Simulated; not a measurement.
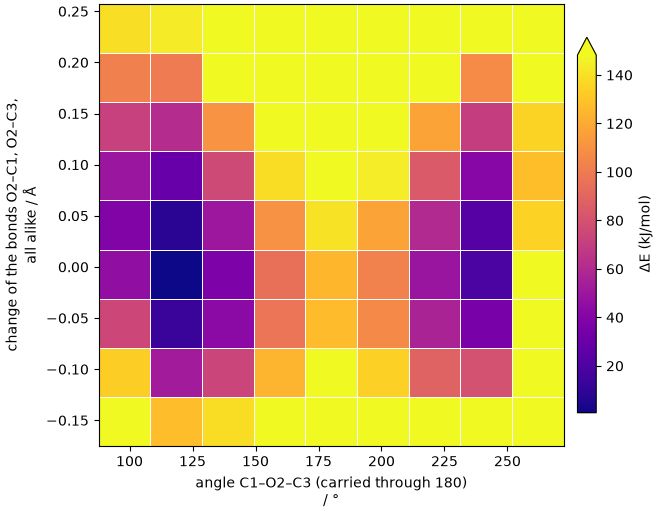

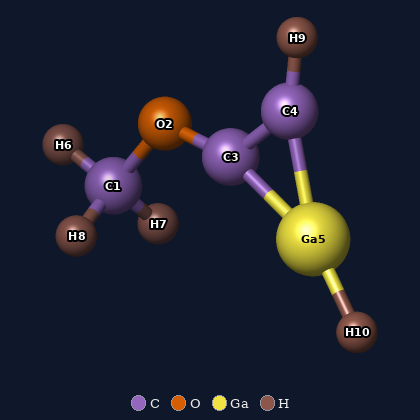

Energy landscape of C3H5GaO, SMILES CO[C]1=[CH][GaH]1. 
- The first coordinate is: angle C1–O2–C3 (carried through 180); the second: change of the bonds O2–C1, O2–C3, all alike.
- Nothing is relaxed (all other coordinates rigid).
- The scan uses a 9 × 9 grid.
- Points are written as (first, second).
- Energies: kJ/mol, counted from the relaxed molecule at the same level.
- Energies and slopes of some neighbouring points disagree (a jump in structure or state, or too coarse a mesh).
- Theory: RKS PBE0-D4/def2-SVP.

In the figure: one coloured cell a grid point, one colour for all values above the top of the scale. The second picture is the structure at the lowest point.

> Where are the lowest and the highest points?

The lowest grid point is at (118.5°, −0.007 Å), 0.6 kJ/mol from the relaxed molecule at the same level. Some other grid points that lie below all their computed neighbours, which need not make them true minima: (241.5°, −0.007 Å) (18 kJ/mol higher). The highest grid point, (262.0°, −0.151 Å), lies 433 kJ/mol above the lowest.

The values on the grid:

```
second ↓, first →  98.0  118.5  139.0  159.5  180.0  200.5  221.0  241.5  262.0
            0.233   139    143    197    263    296    265    200    148    181
            0.185   102    100    152    217    249    220    157    107    154
            0.137    71     61    111    175    206    179    117     70    135
            0.089    49     29     76    138    169    144     84     41    127
            0.041    39      8     50    110    141    117     60     23    135
           −0.007    46      1     37     95    125    103     49     19    161
           −0.055    75     13     43     97    126    106     56     36    215
           −0.103   133     52     74    124    152    134     88     79    302
           −0.151   231    127    138    183    210    194    154    160    434
```

The input of one point:

```yaml
crystal:
  periodic: [false, false, false]
  atoms:
    - { symbol: C, position_ang: [-1.685018, -0.170999, -0.607774] }
    - { symbol: O, position_ang: [-0.948991, -0.047019, 0.579682] }
    - { symbol: C, position_ang: [0.365128, 0.050642, 0.499008] }
    - { symbol: C, position_ang: [1.291729, 0.178554, 1.499241] }
    - { symbol: Ga, position_ang: [2.146473, 0.151422, -0.179432] }
    - { symbol: H, position_ang: [-2.74392, -0.235164, -0.325616] }
    - { symbol: H, position_ang: [-1.534288, 0.703168, -1.262686] }
    - { symbol: H, position_ang: [-1.398934, -1.081359, -1.160242] }
    - { symbol: H, position_ang: [1.187285, 0.231293, 2.589512] }
    - { symbol: H, position_ang: [3.254734, 0.178396, -1.242564] }
basis:
  gaussian: { orbitals: def2-SVP }
hamiltonian:
  xc: pbe0
  dispersion: d4
output:
  forces: true
```

Each point was launched as `dft run input.yaml --threads 1 --pin off --max-ram 2560MiB --backend cpu --events-out ev --progress --plain --runs-dir out`. Time for the 81 points that were run: 17 min on 1 thread of Arm Neoverse N1, with other jobs on the host.
